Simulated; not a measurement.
# Layer-resolved density of states of Pt(111)-(2x2)-Sn, hcp site

The density of states of Pt(111)-(2x2)-Sn, hcp site, projected onto the atoms of each layer (PBE-D3(BJ), 12 × 12 k-points in the plane). Symbols along the top name the layers, the dashed line is the Fermi level. The brightest or darkest 1 % of values share one colour.

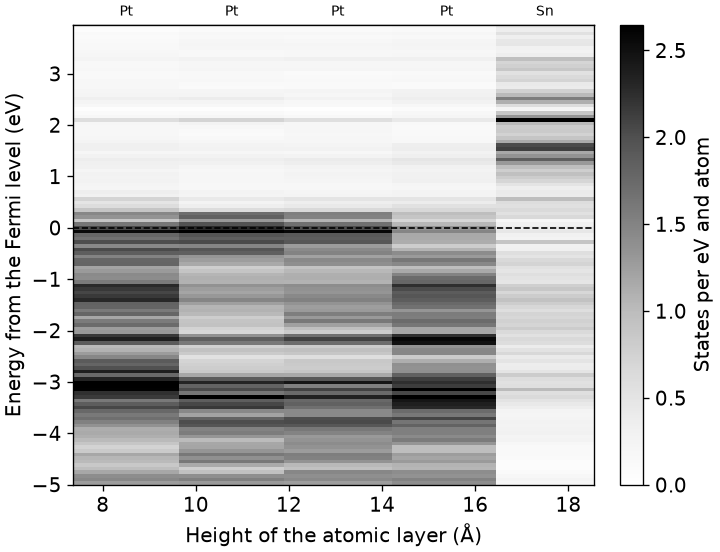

Within 1 eV of the Fermi level the Pt layer at 8.5 Å has the most states, 1.23 per eV and atom, and the Sn layer at 17.5 Å (one atom a cell, where full layers have four) the fewest, 0.53. Spin–orbit coupling is left out.

Values given without a source come from calculations.

Run time: 63 s on 8 threads of Arm Neoverse V2, shared host (SCF and DOS, PBE-D3(BJ), SnPt16, 17 atoms, k-mesh 12×12×1, cutoff 420 eV).
